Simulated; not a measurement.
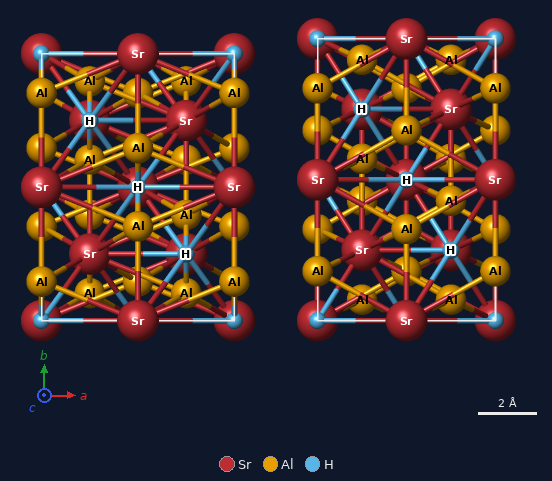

Two geometries of solid SrAl$_{2}$H$_{2}$ (built on the CaB2Rh2 type) (coarse preliminary run), drawn at one scale. One is the start of a relaxation, the other its converged end. The picture is a ball-and-stick view of the conventional cell (4 times the calculation's cell), seen along the c axis. Lengths and directions refer to the drawn axes.

These are results of DFT PBE, scalar-relativistic, plane waves, PAW, not measurements. (plane-wave cutoff 420 eV; k-point mesh 4 × 4 × 4; occupations gaussian; smearing width 0.1 eV; no spin polarisation; cell and atoms relaxed; force threshold 0.04 eV/Å; at most 70 steps)

Which geometry has the lower energy?

Answer. The left one is the relaxed one. Case: CaB2Rh2 type (Fddd, No. 70). The largest moves relative to the cell, 0.38 Å, are those of H atoms. Largest moves by element: H 0.38 Å, Al 0.27 Å. Sr stays in place. Cell: a 6.218 → 6.741 Å (+8.4 %), b 9.851 → 9.326 Å (−5.3 %), c 11.308 → 11.913 Å (+5.4 %). Volume +8.1 %. Some distances before and after: Al–H 2.264 → 1.793 Å, Al–Sr 3.308 → 3.555 Å, H–Sr 3.216 → 3.404 Å, H–Sr 3.436 → 3.564 Å. Among the angles between lasting bonds that change: Sr–Al–Sr 121.8° → 135.8°, Sr–Al–Sr 119.1° → 112.1°, Sr–Al–Sr 154.4° → 148.6°. The space group stays Fddd (No. 70). Over 6 accepted moves (7 points after the start) the energy falls by 153 meV per atom. The largest force component goes from 0.75 to 0.0059 eV/Å. Pressure: −0.98 GPa at the start and 0.07 GPa at the end. At 1 point the geometry stayed and the basis and grid were re-selected for the new cell (energy shift of 1.2 meV per atom at most each time).

The PBE cell relaxation behind this (10 atoms in its input) took 47 s (wall time) on one thread of Arm Neoverse V2, with a peak memory of 0.44 GiB. Command: `dft run input.yaml --threads 1 --pin off --max-ram 2560MiB --backend cpu --events-out ev --progress --plain --runs-dir out`. The host was shared with other jobs. The program was a development build.
